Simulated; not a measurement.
```sh
dft run in.yaml --threads 2 --pin off --events-out ev --progress --plain --max-ram 4352MiB
```

```yaml
crystal:
  periodic: [false, false, false]
  atoms:
    - {symbol: Cl, position_ang: [-0.918011, -2.178022, 1.129012]}
    - {symbol: B, position_ang: [-0.849716, -1.015399, -0.159031]}
    - {symbol: Sn, position_ang: [0.546196, 0.749617, -0.011740]}
    - {symbol: H, position_ang: [-1.570472, -1.220212, -1.087591]}
    - {symbol: H, position_ang: [0.431356, 1.777764, -1.370875]}
    - {symbol: H, position_ang: [0.196471, 1.670299, 1.384175]}
    - {symbol: H, position_ang: [2.164179, 0.215953, 0.116049]}
basis:
  gaussian: {orbitals: def2-TZVPP}
hamiltonian: {xc: pbe0, dispersion: d4}
output: {orbitals: {seedname: orbitals}}
```

Describe the molecule in this file.

It has 7 atoms: 1 boron, 1 chlorine, 4 hydrogen and 1 tin (BClH4Sn). Coordination: 1 B trigonal planar; 1 Sn tetrahedral.

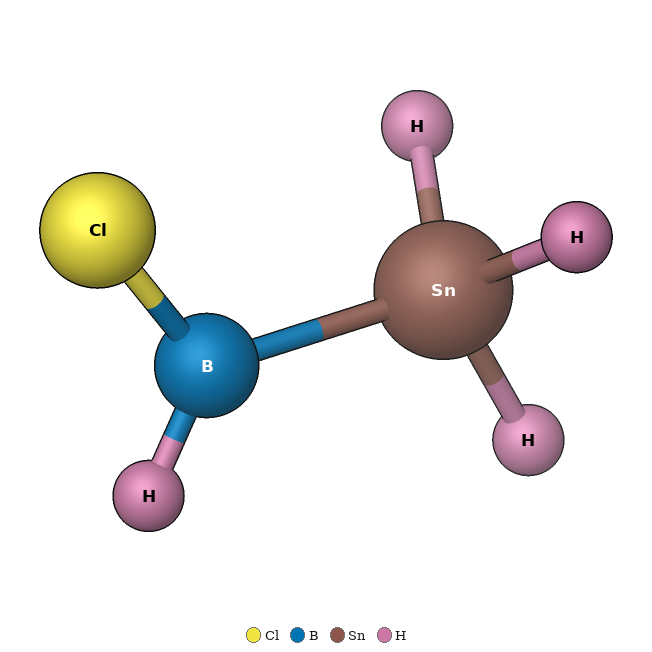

The PBE0-D4/def2-TZVPP run behind this (7 atoms in its input) took 3 s of wall time on 2 threads of Arm Neoverse V2. The host was shared with other jobs. The program was a development build.
